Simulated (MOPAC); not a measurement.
**Geometry relaxation of C2H4SSi (part 1 of 2)**

- system: C2H4SSi
- method: MNDO, closed shell (MOPAC 23.2.5)

The atoms were displaced at random from an optimised geometry.

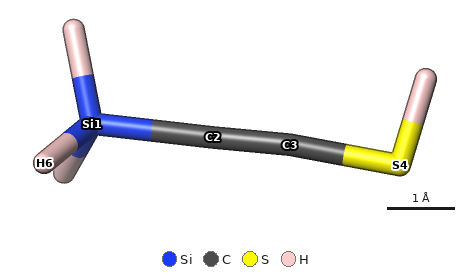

**Figure 1.** The starting structure (stick view, seen on its broad side; atoms are numbered from 1 in the order of the input). Bond lengths as drawn: C–C 1.18 Å, C–S 1.69 Å, C–Si 1.85 Å, H–S 1.35 Å and H–Si 1.44 to 1.51 Å.

**Key numbers**

```tsv
quantity	value
outcome	converged
total energy	−23.065657 hartree
dispersion energy	0.000000 hartree
heat of formation	29.23 kcal/mol
basis functions	20
largest force	0.001 eV/Å
HOMO	−9.48 eV
LUMO	0.74 eV
dipole moment	1.02 D
hardware	1 thread of Intel Xeon (Granite Rapids), 96 GiB of memory available, shared host
peak memory	0.068 GiB
```

Notes on the run: HEAT OF FORMATION IS ESSENTIALLY STATIONARY. MOPAC's energies along a path are heats of formation.

**The input (run.mop)**
```
MNDO MULLIK DISP CYCLES=300 GNORM=0.01 EF BONDS THREADS=1 AUX(PRECISION=6)
C2H4SSi charge 0
[SiH3]C#CS
Si    -0.298403 +1     1.490625 +1    -0.615916 +1
C     -0.102462 +1    -0.214452 +1     0.070546 +1
C      0.047744 +1    -1.278421 +1     0.551613 +1
S      0.109670 +1    -2.847625 +1     1.184167 +1
H     -1.171361 +1     1.411798 +1    -1.844648 +1
H     -0.966372 +1     2.365879 +1     0.382613 +1
H      1.010623 +1     1.986746 +1    -0.958436 +1
H      1.456101 +1    -2.966768 +1     1.149656 +1
```

Command:
```bash
mopac run.mop
```

**The program's output**
```
MOPAC v23.2.5
MNDO CALCULATION RESULTS

 *  MNDO       - The MNDO Hamiltonian to be used
 *  EF         - USE EF ROUTINE FOR MINIMUM SEARCH
 *  THREADS=1  - MULTI-THREADING NOT USED
 *  CYCLES=    - DO A MAXIMUM OF 300 STEPS
 *  GNORM      - EXIT WHEN GRADIENT NORM DROPS BELOW 0.010
 *  AUX        - OUTPUT AUXILIARY INFORMATION
 *  DISP       - PRINT DISPERSION AND HYDROGEN BOND ENERGIES
 *  BONDS      - FINAL BOND-ORDER MATRIX TO BE PRINTED
 *  MULLIK     - THE MULLIKEN ANALYSIS TO BE PERFORMED
MNDO MULLIK DISP CYCLES=300 GNORM=0.01 EF BONDS THREADS=1 AUX(PRECISION=6)
 C2H4SSi charge 0
 [SiH3]C#CS
   ATOM   CHEMICAL          X               Y               Z
  NUMBER   SYMBOL      (ANGSTROMS)     (ANGSTROMS)     (ANGSTROMS)

     1      Si         -0.29840300  *   1.49062500  *  -0.61591600  *
     2       C         -0.10246200  *  -0.21445200  *   0.07054600  *
     3       C          0.04774400  *  -1.27842100  *   0.55161300  *
     4       S          0.10967000  *  -2.84762500  *   1.18416700  *
     5       H         -1.17136100  *   1.41179800  *  -1.84464800  *
     6       H         -0.96637200  *   2.36587900  *   0.38261300  *
     7       H          1.01062300  *   1.98674600  *  -0.95843600  *
     8       H          1.45610100  *  -2.96676800  *   1.14965600  *

          CARTESIAN COORDINATES

    NO.       ATOM           X           Y           Z

     1        Si         -0.2984      1.4906     -0.6159
     2         C         -0.1025     -0.2145      0.0705
     3         C          0.0477     -1.2784      0.5516
     4         S          0.1097     -2.8476      1.1842
     5         H         -1.1714      1.4118     -1.8446
     6         H         -0.9664      2.3659      0.3826
     7         H          1.0106      1.9867     -0.9584
     8         H          1.4561     -2.9668      1.1497

           Empirical Formula: C2 H4 Si S  =     8 atoms

      MOLECULAR POINT GROUP   :   Cs

      RHF CALCULATION, NO. OF DOUBLY OCCUPIED LEVELS = 11

          Geometry optimization using EF

          DIAGONAL MATRIX USED AS START HESSIAN
```

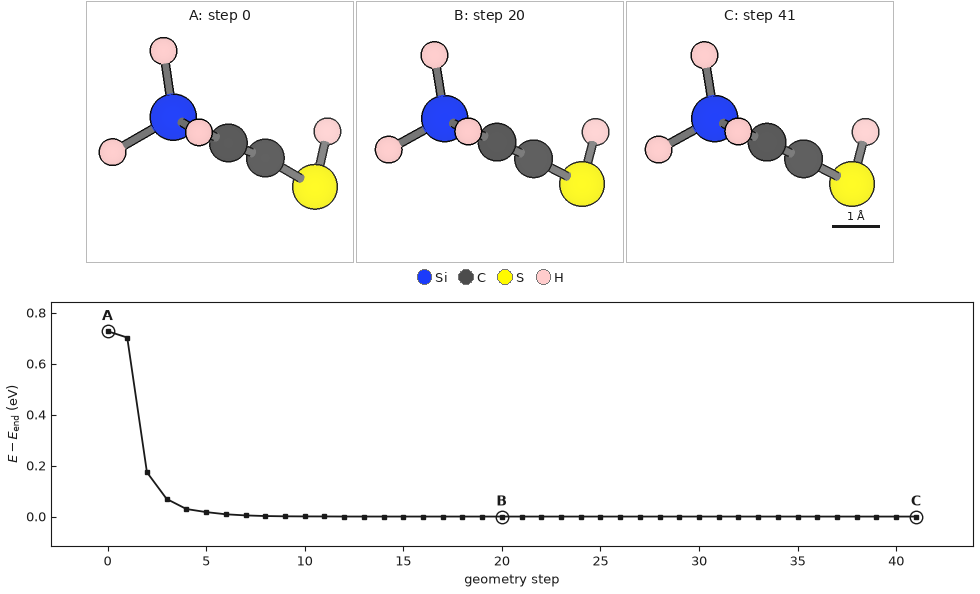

**Figure 2.** Frames of the relaxation (ball-and-stick view, seen at a tilt) above the curves, on which the letters mark them (steps are counted from 0).

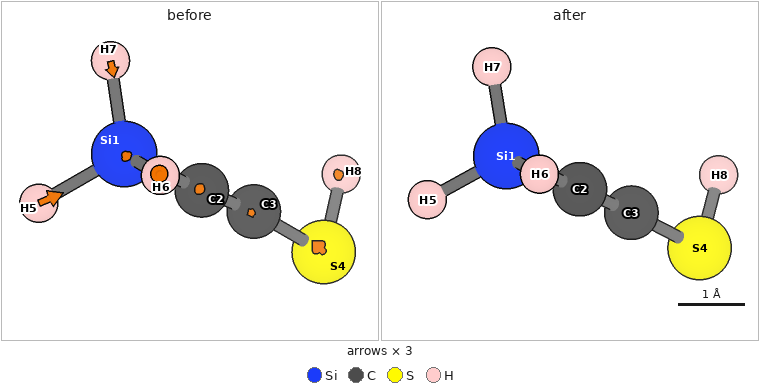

**Figure 3.** Before (left) and after (right) the relaxation, at one scale (ball-and-stick view, seen at a tilt). The orange arrows give the displacements, magnified 3 times. The atom that moves furthest after the best rigid fit is H5 (0.14 Å). Largest moves by element: H 0.14 Å, S 0.11 Å, C 0.06 Å, Si 0.06 Å. Among the contacts that change: Si1–H5 1.509 → 1.379 Å, Si1–C2 1.848 → 1.726 Å, Si1–H6 1.486 → 1.379 Å, C3–S4 1.693 → 1.611 Å. Among the angles that change: C3–S4–H8 96.2° → 100.7°, C2–C3–S4 174.3° → 177.7°, H6–Si1–H7 111.4° → 108.9°. The energy falls by 0.728 eV in 41 geometry steps. The largest force component goes from 5.4 to 0.00074 eV/Å. (Atoms are counted from 1 in the order of the input.)

```
 CYCLE:     1 TIME:   0.004 TIME LEFT:  2.00D  GRAD.:   222.523 HEAT:  46.01435
 CYCLE:     2 TIME:   0.000 TIME LEFT:  2.00D  GRAD.:   256.816 HEAT:  45.43580
 CYCLE:     3 TIME:   0.000 TIME LEFT:  2.00D  GRAD.:    69.818 HEAT:  33.23971
 CYCLE:     4 TIME:   0.000 TIME LEFT:  2.00D  GRAD.:    55.357 HEAT:  30.82829
 CYCLE:     5 TIME:   0.000 TIME LEFT:  2.00D  GRAD.:    24.829 HEAT:  29.91547
 CYCLE:     6 TIME:   0.004 TIME LEFT:  2.00D  GRAD.:    18.517 HEAT:  29.63724
 CYCLE:     7 TIME:   0.000 TIME LEFT:  2.00D  GRAD.:     9.024 HEAT:  29.43901
 CYCLE:     8 TIME:   0.000 TIME LEFT:  2.00D  GRAD.:     7.839 HEAT:  29.33774
 CYCLE:     9 TIME:   0.000 TIME LEFT:  2.00D  GRAD.:     6.724 HEAT:  29.27987
 CYCLE:    10 TIME:   0.000 TIME LEFT:  2.00D  GRAD.:     4.103 HEAT:  29.25570
 CYCLE:    11 TIME:   0.004 TIME LEFT:  2.00D  GRAD.:     1.507 HEAT:  29.24589
 CYCLE:    12 TIME:   0.000 TIME LEFT:  2.00D  GRAD.:     1.265 HEAT:  29.24290
 CYCLE:    13 TIME:   0.000 TIME LEFT:  2.00D  GRAD.:     0.999 HEAT:  29.23612
 CYCLE:    14 TIME:   0.000 TIME LEFT:  2.00D  GRAD.:     0.691 HEAT:  29.23497
 CYCLE:    15 TIME:   0.004 TIME LEFT:  2.00D  GRAD.:     0.335 HEAT:  29.23448
 CYCLE:    16 TIME:   0.000 TIME LEFT:  2.00D  GRAD.:     0.281 HEAT:  29.23425
 CYCLE:    17 TIME:   0.004 TIME LEFT:  2.00D  GRAD.:     0.255 HEAT:  29.23412
 CYCLE:    18 TIME:   0.000 TIME LEFT:  2.00D  GRAD.:     0.247 HEAT:  29.23403
 CYCLE:    19 TIME:   0.000 TIME LEFT:  2.00D  GRAD.:     0.321 HEAT:  29.23379
 CYCLE:    20 TIME:   0.000 TIME LEFT:  2.00D  GRAD.:     0.381 HEAT:  29.23354
 CYCLE:    21 TIME:   0.000 TIME LEFT:  2.00D  GRAD.:     0.287 HEAT:  29.23325
 CYCLE:    22 TIME:   0.000 TIME LEFT:  2.00D  GRAD.:     0.172 HEAT:  29.23314
 CYCLE:    23 TIME:   0.004 TIME LEFT:  2.00D  GRAD.:     0.141 HEAT:  29.23306
 CYCLE:    24 TIME:   0.000 TIME LEFT:  2.00D  GRAD.:     0.099 HEAT:  29.23304
 CYCLE:    25 TIME:   0.000 TIME LEFT:  2.00D  GRAD.:     0.106 HEAT:  29.23304
 CYCLE:    26 TIME:   0.000 TIME LEFT:  2.00D  GRAD.:     0.045 HEAT:  29.23302
 CYCLE:    27 TIME:   0.000 TIME LEFT:  2.00D  GRAD.:     0.033 HEAT:  29.23301
 CYCLE:    28 TIME:   0.000 TIME LEFT:  2.00D  GRAD.:     0.031 HEAT:  29.23300
 CYCLE:    29 TIME:   0.000 TIME LEFT:  2.00D  GRAD.:     0.041 HEAT:  29.23299
 CYCLE:    30 TIME:   0.004 TIME LEFT:  2.00D  GRAD.:     0.045 HEAT:  29.23298
 CYCLE:    31 TIME:   0.000 TIME LEFT:  2.00D  GRAD.:     0.038 HEAT:  29.23296
 CYCLE:    32 TIME:   0.000 TIME LEFT:  2.00D  GRAD.:     0.032 HEAT:  29.23296
 CYCLE:    33 TIME:   0.000 TIME LEFT:  2.00D  GRAD.:     0.037 HEAT:  29.23297
 CYCLE:    34 TIME:   0.000 TIME LEFT:  2.00D  GRAD.:     0.028 HEAT:  29.23296
 CYCLE:    35 TIME:   0.004 TIME LEFT:  2.00D  GRAD.:     0.025 HEAT:  29.23296
 CYCLE:    36 TIME:   0.000 TIME LEFT:  2.00D  GRAD.:     0.026 HEAT:  29.23296
 CYCLE:    37 TIME:   0.000 TIME LEFT:  2.00D  GRAD.:     0.026 HEAT:  29.23296
 CYCLE:    38 TIME:   0.000 TIME LEFT:  2.00D  GRAD.:     0.026 HEAT:  29.23296
 CYCLE:    39 TIME:   0.004 TIME LEFT:  2.00D  GRAD.:     0.038 HEAT:  29.23296
 CYCLE:    40 TIME:   0.000 TIME LEFT:  2.00D  GRAD.:     0.026 HEAT:  29.23296
 CYCLE:    41 TIME:   0.004 TIME LEFT:  2.00D  GRAD.:     0.025 HEAT:  29.23296
 CYCLE:    42 TIME:   0.000 TIME LEFT:  2.00D  GRAD.:     0.025 HEAT:  29.23296

 HEAT OF FORMATION IS ESSENTIALLY STATIONARY

 -------------------------------------------------------------------------------
 MNDO MULLIK DISP CYCLES=300 GNORM=0.01 EF BONDS THREADS=1 AUX(PRECISION=6)
 C2H4SSi charge 0
 [SiH3]C#CS

     GEOMETRY OPTIMISED USING EIGENVECTOR FOLLOWING (EF).
     SCF FIELD WAS ACHIEVED

                              MNDO CALCULATION

          FINAL HEAT OF FORMATION =         29.23296 KCAL/MOL =     122.31070 KJ/MOL

          TOTAL ENERGY            =     -14473.91799 KCAL/MOL = ELECTRONIC ENERGY + CORE-CORE REPULSION
          ENERGY OF ATOMS         =      14503.15095 KCAL/MOL
                              SUM =         29.23296 KCAL/MOL
          DISPERSION ENERGY       =          0.00000 KCAL/MOL
                              SUM =         29.23296 KCAL/MOL = FINAL HEAT OF FORMATION

          TOTAL ENERGY            =       -627.64849 EV
          ELECTRONIC ENERGY       =      -1709.98993 EV
          CORE-CORE REPULSION     =       1082.34144 EV
          COSMO AREA              =        133.79 SQUARE ANGSTROMS
          COSMO VOLUME            =        120.45 CUBIC ANGSTROMS

          GRADIENT NORM           =          0.02510          =       0.00887 PER ATOM
          IONIZATION POTENTIAL    =          9.483498 EV
          HOMO LUMO ENERGIES (EV) =         -9.483  0.742
          NO. OF FILLED LEVELS    =         11
          MOLECULAR WEIGHT        =         88.1991         POINT GROUP:  Cs

          MOLECULAR DIMENSIONS (Angstroms)

            Atom       Atom       Distance
            H     8    H     5     5.74246
            S     4    H     7     3.05841
            H     6    H     5     2.11151

          SCF CALCULATIONS        =         45

          WALL-CLOCK TIME         =      0.043 SECONDS
          COMPUTATION TIME        =      0.035 SECONDS

   ATOM   CHEMICAL          X               Y               Z
  NUMBER   SYMBOL      (ANGSTROMS)     (ANGSTROMS)     (ANGSTROMS)

     1      Si         -0.29506541  *   1.41194583  *  -0.58931412  *
     2       C         -0.10910014  *  -0.17161667  *   0.07061721  *
     3       C          0.01663810  *  -1.28010966  *   0.53201578  *
     4       S          0.11969869  *  -2.76272235  *   1.15373621  *
     5       H         -1.07739056  *   1.36586187  *  -1.72364309  *
     6       H         -0.89377732  *   2.24466538  *   0.33214147  *
     7       H          0.94173070  *   1.92543678  *  -0.91928453  *
     8       H          1.41454426  *  -2.94386603  *   1.13857861  *

                             CARTESIAN COORDINATES

   1   Si       -0.295065410     1.411945832    -0.589314115
   2    C       -0.109100141    -0.171616666     0.070617214
   3    C        0.016638099    -1.280109665     0.532015779
   4    S        0.119698689    -2.762722348     1.153736214
   5    H       -1.077390558     1.365861865    -1.723643086
   6    H       -0.893777316     2.244665385     0.332141469
   7    H        0.941730700     1.925436778    -0.919284530
   8    H        1.414544257    -2.943866026     1.138578611

           Empirical Formula: C2 H4 Si S  =     8 atoms

      MOLECULAR POINT GROUP   :   Cs

                  EIGENVALUES
 -36.04823 -25.60381 -21.04547 -17.27291 -14.29540 -13.32308 -12.84492 -12.17213
 -11.81759 -10.95307  -9.48350   0.74221   1.23697   2.04044   2.61029   2.88887
   2.92635   3.07857   3.76358   7.21495

              NET ATOMIC CHARGES AND DIPOLE CONTRIBUTIONS

  ATOM NO.   TYPE          CHARGE      No. of ELECS.   s-Pop       p-Pop
    1         Si           1.619388        2.3806     0.97354     1.40707
    2          C          -0.447434        4.4474     1.34156     3.10587
    3          C          -0.270960        4.2710     1.25289     3.01807
    4          S           0.282551        5.7174     1.80015     3.91730
    5          H          -0.383288        1.3833     1.38329
    6          H          -0.383333        1.3833     1.38333
    7          H          -0.385143        1.3851     1.38514
    8          H          -0.031781        1.0318     1.03178
 DIPOLE           X         Y         Z       TOTAL
 POINT-CHG.    -0.249    -0.492     0.226     0.596
 HYBRID         1.270     0.466    -0.287     1.383
 SUM            1.021    -0.027    -0.061     1.023

          ATOMIC ORBITAL ELECTRON POPULATIONS

     Atom    s        px        py        pz
    1 Si   0.97354   0.47544   0.45821   0.47341
    2  C   1.34156   0.94922   1.08468   1.07198
    3  C   1.25289   1.05603   0.97132   0.99073
    4  S   1.80015   1.05553   1.08149   1.78028
    5  H   1.38329
    6  H   1.38333
    7  H   1.38514
    8  H   1.03178

          BONDING CONTRIBUTION OF EACH M.O.

  1.6655  1.3874  1.5487  1.8176  1.3977  1.4341  1.5463  1.6696  1.4967  1.7668
  0.7545 -1.9814 -2.0654 -1.9493 -1.7513 -1.4439 -1.4917 -1.8308 -2.0261 -1.9450

            (VALENCIES)   BOND ORDERS

     1 Si     (3.147)     5  H 0.793     6  H 0.793     7  H 0.792     2  C 0.752     3  C 0.010

     2  C     (3.751)     3  C 2.847     1 Si 0.752     4  S 0.091     8  H 0.025     7  H 0.012     5  H 0.012
                          6  H 0.012

     3  C     (3.918)     2  C 2.847     4  S 1.042     1 Si 0.010

     4  S     (2.112)     3  C 1.042     8  H 0.973     2  C 0.091

     5  H     (0.853)     1 Si 0.793     6  H 0.021     7  H 0.020     2  C 0.012

     6  H     (0.853)     1 Si 0.793     5  H 0.021     7  H 0.020     2  C 0.012

     7  H     (0.852)     1 Si 0.792     6  H 0.020     5  H 0.020     2  C 0.012

     8  H     (0.999)     4  S 0.973     2  C 0.025

           MULLIKEN POPULATION ANALYSIS

        MULLIKEN POPULATIONS AND CHARGES

      NO.  ATOM   POPULATION      CHARGE
        1   Si     2.010552      1.989448
        2    C     4.564865     -0.564865
        3    C     4.312404     -0.312404
        4    S     5.709397      0.290603
        5    H     1.459836     -0.459836
        6    H     1.459870     -0.459870
        7    H     1.462462     -0.462462
        8    H     1.020615     -0.020615

          Chemical-Potential Equalization

          Energy                    =                  NaN   kcal/mol
          Pot(1)                    =                  NaN   eV
          Dipole correction(1)      =                  NaN   au

 *                    *
 * JOB ENDED NORMALLY *
 *                    *

 TOTAL JOB TIME:             0.04 SECONDS

 == MOPAC DONE ==
```

**Trajectory as extended XYZ (Å, eV, eV/Å), 26 of the 42 frames kept, from step=0 to step=41**
```
8
Properties=species:S:1:pos:R:3:forces:R:3 step=0 energy=1.99537
Si   -0.2984    1.4906   -0.6159   -0.7156  -1.3952   0.1980
C    -0.1025   -0.2145    0.0705   -0.4981   5.3598  -2.0079
C     0.0477   -1.2784    0.5516   -0.0028  -5.4086   2.0699
S     0.1097   -2.8476    1.1842    1.5331   2.8535  -1.1782
H    -1.1714    1.4118   -1.8446    1.3069   0.1670   1.7814
H    -0.9664    2.3659    0.3826    0.9232  -1.1232  -1.2921
H     1.0106    1.9867   -0.9584   -1.2016  -0.3561   0.3045
H     1.4561   -2.9668    1.1497   -1.3452  -0.0973   0.1243
8
Properties=species:S:1:pos:R:3:forces:R:3 step=2 energy=1.44141
Si   -0.2985    1.4503   -0.6065   -0.1993  -0.3624   0.1779
C    -0.1020   -0.1835    0.0746    0.0916  -0.7131   0.3848
C     0.0317   -1.3079    0.5526   -0.3502   1.8753  -0.8745
S     0.1189   -2.8011    1.1644    0.3435   0.3264  -0.1295
H    -1.1386    1.4165   -1.7724    0.7240  -0.0363   0.8768
H    -0.9419    2.3305    0.3312    0.5707  -0.7363  -0.6705
H     0.9873    1.9711   -0.9430   -0.8881  -0.3483   0.2141
H     1.4244   -2.9750    1.1581   -0.2922  -0.0052   0.0209
8
Properties=species:S:1:pos:R:3:forces:R:3 step=3 energy=1.33684
Si   -0.2963    1.4112   -0.5792    0.4758   0.5945  -0.6064
C    -0.1029   -0.1642    0.0546    0.0168  -0.5743   0.3294
C     0.0224   -1.2757    0.5115    0.1298  -1.1205   0.5634
S     0.1218   -2.7820    1.1682   -0.2415   1.2989  -0.6072
H    -1.1106    1.4114   -1.6797   -0.0118  -0.1724  -0.3023
H    -0.9193    2.2848    0.2526   -0.0791   0.1457   0.5443
H     0.9581    1.9454   -0.9170   -0.3877  -0.2269   0.1089
H     1.4102   -2.9779    1.1629    0.0977   0.0549  -0.0300
```
